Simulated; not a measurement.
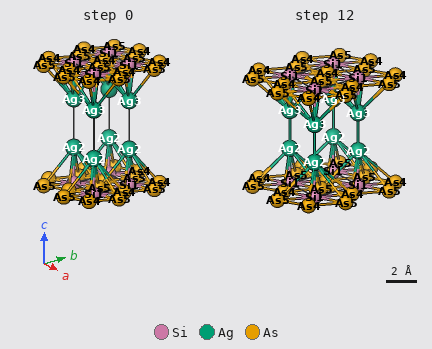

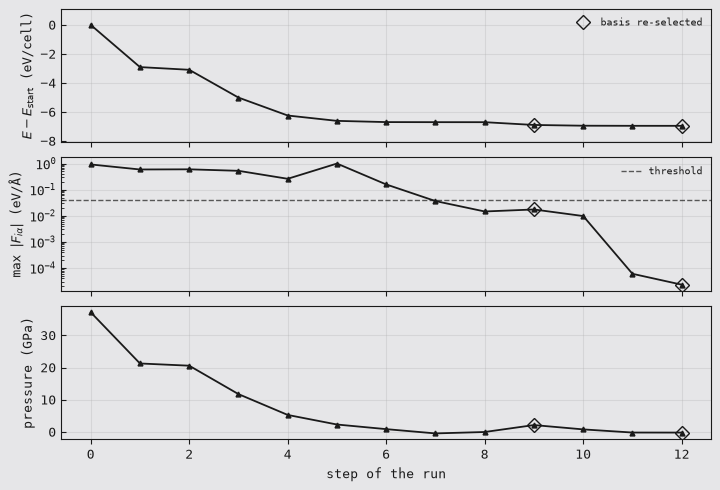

First and last geometry of a relaxation of solid SiAg₂As₂ (a generated structure, set up in P6/mmm) (coarse preliminary run), with the history of the run. A ball-and-stick model of the cell of the calculation, seen slightly off an axis.

Method: DFT PBE, scalar-relativistic, plane waves, PAW. Set-up: plane-wave cutoff 420 eV; k-point mesh 6 × 6 × 2; occupations gaussian; smearing width 0.1 eV; no spin polarisation; cell and atoms relaxed; force threshold 0.04 eV/Å; at most 70 steps.

Did the run converge, and what did it change?

It converged. The largest moves relative to the cell, 0.19 Å, are those of Ag2 and Ag3. Ag3 goes along −c. As and Si stay in place. Cell: a = b 3.840 → 4.741 Å (+23.5 %), c 8.446 → 7.543 Å (−10.7 %). Volume +36.1 %. Near-neighbour distances that change, for instance: Ag2–Ag3 3.406 → 2.665 Å, As4–As5 2.217 → 2.737 Å, Si1–As4 2.217 → 2.737 Å, Ag2–As4 3.357 → 3.666 Å. New near contacts form: Ag2–Ag3 (3.41 → 2.67 Å). The space group stays P6/mmm (No. 191). Over 10 accepted moves (12 points after the start) the energy falls by 6.954 eV per cell of the calculation. Largest force component: 0.92 eV/Å at the start, under 0.0001 eV/Å at the end. The pressure goes from 37.16 to −0.20 GPa. At 2 points the geometry stayed and the basis and grid were re-selected for the new cell (energy shift of 0.191 eV per cell of the calculation at most each time). Cost: 33 s on 1 thread of Intel(R) Xeon(R) 6975P-C (Granite Rapids), on a shared host, peak memory 0.49 GiB.

Limits of the set-up: the k-point mesh may be coarse for a cell with partly filled bands.
